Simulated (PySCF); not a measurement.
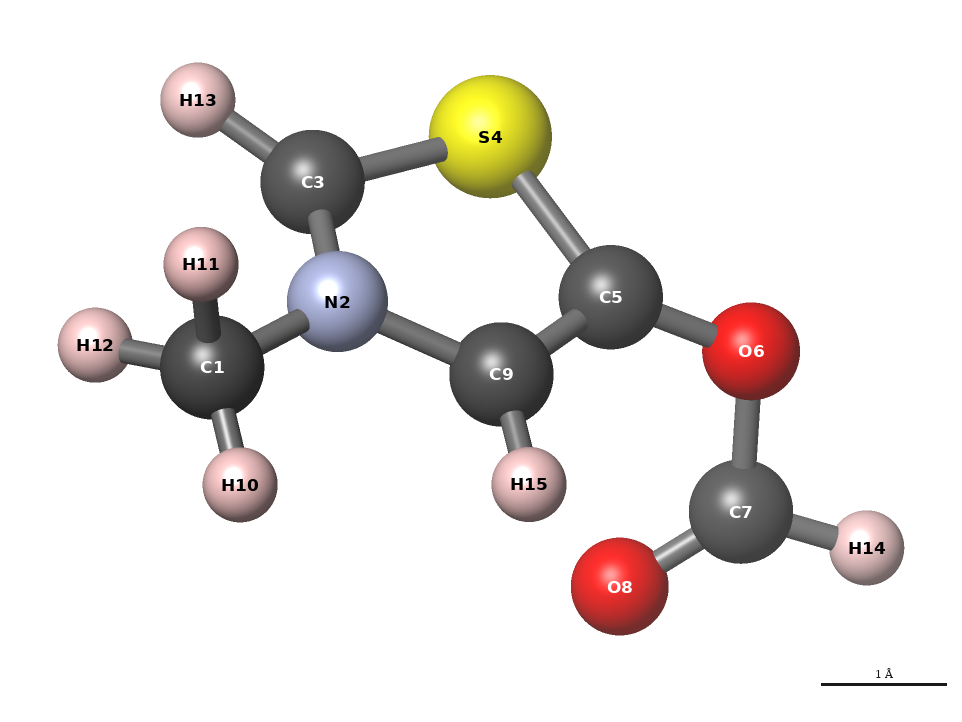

The species has charge +1 and is a spin singlet. Geometry: a frame of a GFN2-xTB molecular-dynamics simulation, not a minimum.

Question: Describe the coordination of atom 4.

Answer: S4 has 2 neighbours (C3 at 1.73, C5 at 1.80 Å); the arrangement is bent.

Question: What is the geometry at C9?

Answer: C9 has 3 neighbours (N2 at 1.45, C5 at 1.36, H15 at 1.04 Å); the arrangement is trigonal planar.

Question: How are the neighbours of atom 1 arranged?

Answer: C1 has 4 neighbours (N2 at 1.36, H10 at 1.04, H11 at 1.25, H12 at 1.11 Å); the arrangement is tetrahedral.

Question: Describe the coordination of atom 2.

Answer: N2 has 3 neighbours (C1 at 1.36, C3 at 1.34, C9 at 1.45 Å); the arrangement is trigonal planar.

Question: What is the dihedral angle S4–C5–C9–N2?

Answer: 8° in size, that is syn (eclipsed).

The PBE0/pcSseg-1 NMR shielding run behind this (15 atoms in its input) took 22 s (wall time) on one thread (processor not recorded).
